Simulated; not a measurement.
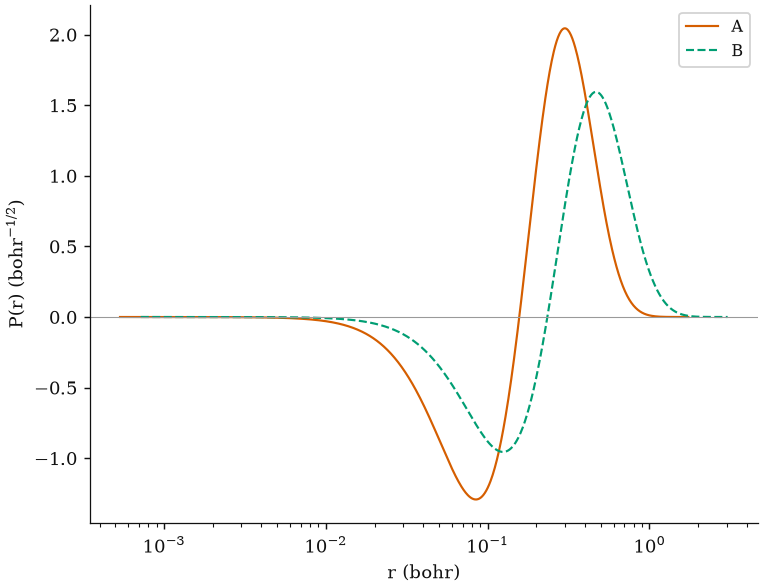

Two nuclei with the same 54 electrons, [Xe], were computed: Pu⁴⁰⁺; Yb¹⁶⁺. Level of theory: scalar-relativistic Kohn-Sham, SCAN, spin-polarised, spherical densities, finite nucleus. Computed with the in-house radial solver.

The plot shows P(r) = r R(r) of the 4d down orbital in both runs (large components where relativistic).

Assign A and B.

Answer. A is Pu⁴⁰⁺ (⟨r⟩ = 0.313 bohr, eigenvalue −2364 eV); B is Yb¹⁶⁺ (⟨r⟩ = 0.506 bohr, eigenvalue −633.2 eV). The larger nuclear charge pulls the orbital in.

Two timed runs behind this took 0.21 s of wall time each, on one thread (processor not recorded).
